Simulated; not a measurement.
# LiAl2: the cost of one run

Computed with an electronic-structure code (DFT PBE, scalar-relativistic, plane waves, PAW, unless a step's input says otherwise).

### Step 1. The structure to begin with

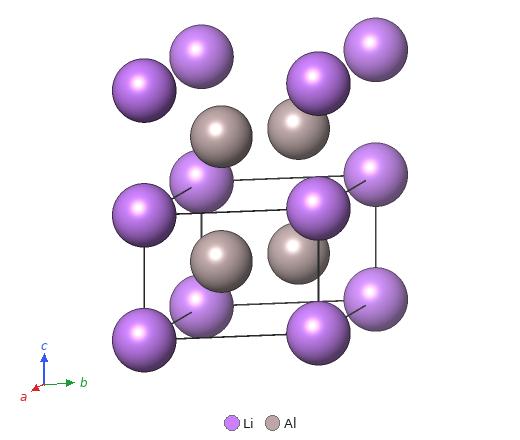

The starting structure, seen slightly off an axis (lithium purple, aluminium light grey). 1×1×2 cells are drawn. Atoms on the faces are drawn again on the opposite ones.

As a file:

```cif
data_structure
_symmetry_space_group_name_H-M 'P 1'
_symmetry_Int_Tables_number 1
_cell_length_a 4.0410
_cell_length_b 4.0410
_cell_length_c 2.8979
_cell_angle_alpha 90.000
_cell_angle_beta 90.000
_cell_angle_gamma 120.000
_cell_volume 40.98
loop_
_atom_site_label
_atom_site_type_symbol
_atom_site_fract_x
_atom_site_fract_y
_atom_site_fract_z
_atom_site_occupancy
Li1 Li 0.00000 0.00000 0.00000 1
Al1 Al 0.33333 0.66667 0.47830 1
Al2 Al 0.66667 0.33333 0.52170 1
```

This is candidate A: YCd2 type (P-3m1, No. 164).

(A quick probe on a coarse mesh, which set the mesh and smearing, is not shown.)

### Step 3. Rough relaxation on the coarse mesh (candidate A)

Contents of input.yaml:

```yaml
crystal:
  lattice:
    - [4.041041326, 0.0, 0.0]
    - [-2.020520663, 3.4996444461, 0.0]
    - [0.0, 0.0, 2.8979272204]
  atoms:
    - { symbol: Li, position: [0.0, 0.0, 0.0] }
    - { symbol: Al, position: [0.3333333333, 0.6666666667, 0.4783] }
    - { symbol: Al, position: [0.6666666667, 0.3333333333, 0.5217] }
basis:
  ecutwfc: 420
kpoints:
  mp_grid: { grid: [6, 6, 6] }
hamiltonian:
  xc: pbe
scf:
  occupations: { method: gaussian, width: 0.1 }
  lower_state_search: "off"
output:
  forces: true
  stress: true
  eigenvalues: true
relax:
  adjacent_minimum: "off"
  f_tol: 0.04
  max_steps: 70
  cell: { stress_tol: 0.4 }
```

Started as:

```bash
dft run input.yaml --threads 1 --pin off --max-ram 2560MiB --backend cpu --events-out ev --progress --plain --runs-dir out
```

What time and memory should one allow on 1 thread of Intel Xeon Platinum 8259CL at 2.50GHz (Skylake/Cascade Lake), shared host?

About 24 s, with a peak of 0.34 GiB.
